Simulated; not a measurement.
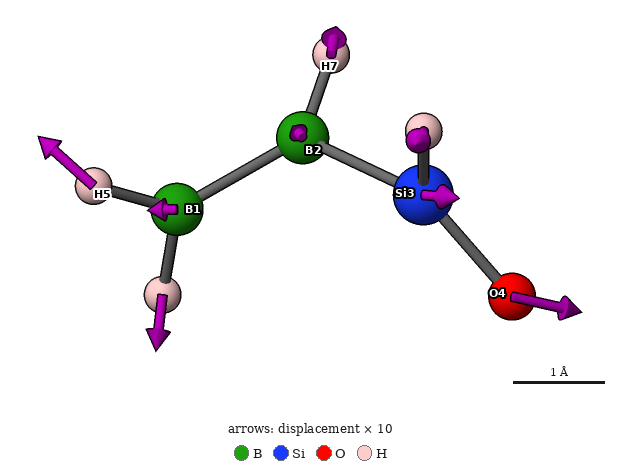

A relaxation of B2SiH4O. The starting structure is drawn; purple arrows show the displacements, magnified 10 times. The two geometries are superimposed by the best rigid fit.

A ball-and-stick model, seen at a tilt.

The run was meant to prepare an end point of a later path (hydrogen shift) calculation, from a guessed geometry; whether the relaxed structure still is that end point isn't judged here.

Method: RKS revPBE-D4/6-31G* in the program.

Input file:
```yaml
crystal:
  periodic: [false, false, false]
  atoms:
    - { symbol: B, position_ang: [-1.23972, 0.75195, -0.45239] }
    - { symbol: B, position_ang: [0.20409, 0.12489, -0.71493] }
    - { symbol: Si, position_ang: [1.05844, -0.78801, 0.78457] }
    - { symbol: O, position_ang: [0.81475, -2.23466, 1.15712] }
    - { symbol: H, position_ang: [-1.41086, 1.83701, -0.03338] }
    - { symbol: H, position_ang: [-2.22742, 0.13232, -0.59569] }
    - { symbol: H, position_ang: [0.80648, 0.13884, -1.72286] }
    - { symbol: H, position_ang: [1.99423, 0.03767, 1.57754] }
basis:
  gaussian: { orbitals: "6-31G*" }
hamiltonian:
  xc: revpbe
  dispersion: d4
relax:
  f_tol: 0.02
  max_steps: 50
```

Launched with:
```bash
dft run input.yaml --threads 1 --pin off --max-ram 2048MiB --backend cpu --events-out ev --progress --plain --runs-dir out
```

### Describe the change and its energy.

The atom that moves furthest after the best rigid fit is O4 (0.086 Å). Largest moves by element: O 0.086 Å, H 0.084 Å, Si 0.050 Å, B 0.035 Å. Among the contacts that change: B2–Si3 1.952 → 2.025 Å, Si3–O4 1.514 → 1.559 Å, Si3–H8 1.479 → 1.517 Å, B1–H6 1.175 → 1.211 Å. Among the angles between lasting bonds that change: O4–Si3–H8 120.2° → 122.4°. Over 4 geometry steps the energy falls by 3.79 kcal/mol. Largest force component: 2.5 eV/Å at the start, 0.011 eV/Å at the end.

The revPBE-D4/6-31G* relaxation behind this (8 atoms in its input) took 20 s of wall time on one thread of Arm Neoverse N1, with a peak memory of 0.14 GiB. The host was shared with other jobs. The program was a development build.
